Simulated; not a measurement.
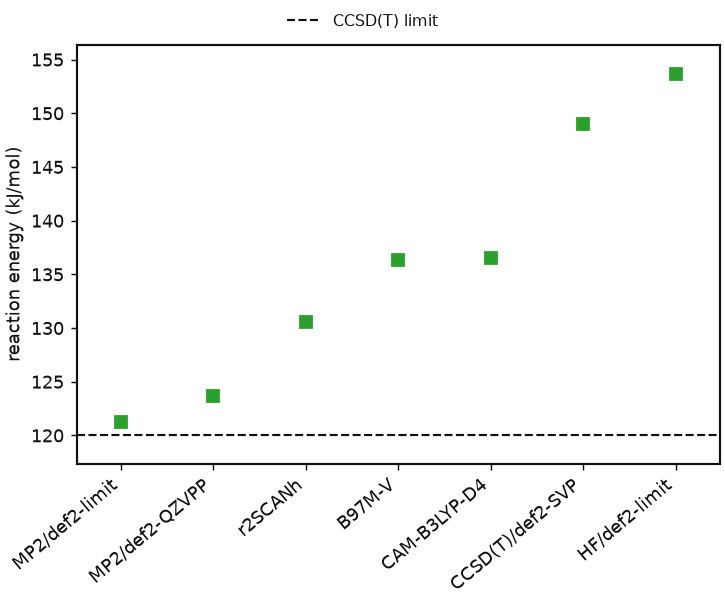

Electronic reaction energy of CH₂BFO (FB1CO1) + SiH₄ ([SiH4]) → CH₅BOSi ([SiH3]B1CO1) + HF (F) (SMILES in brackets) at several levels (functionals in def2-TZVPP unless a basis is named), isolated molecules at PBE0-D4 triple-zeta geometries, minima by their frequencies, no zero-point or thermal terms. The line is frozen-core CCSD(T) at the basis limit (MP2 extrapolated from triple and quadruple zeta, plus CCSD(T) less MP2 in a smaller set). No dispersion term is added to r2SCANh. The distance of MP2/def2-QZVPP and CCSD(T)/def2-SVP to the limit includes basis error. The limit lies 5.1 kJ/mol from CCSD(T)/def2-TZVPP, so the line itself is uncertain by a part of that.

What range do the values span, the line included?

Answer. From 120.1 kJ/mol (CCSD(T) limit) to 153.7 kJ/mol (HF/def2-limit).

Give the values.

Answer.
| level | kJ/mol | less CCSD(T) limit |
| --- | --- | --- |
| MP2/def2-limit | 121.3 | 1.2 |
| MP2/def2-QZVPP | 123.6 | 3.6 |
| r2SCANh | 130.6 | 10.5 |
| B97M-V | 136.3 | 16.2 |
| CAM-B3LYP-D4 | 136.5 | 16.4 |
| CCSD(T)/def2-SVP | 149.0 | 28.9 |
| HF/def2-limit | 153.7 | 33.6 |
| CCSD(T) limit | 120.1 | 0.0 |
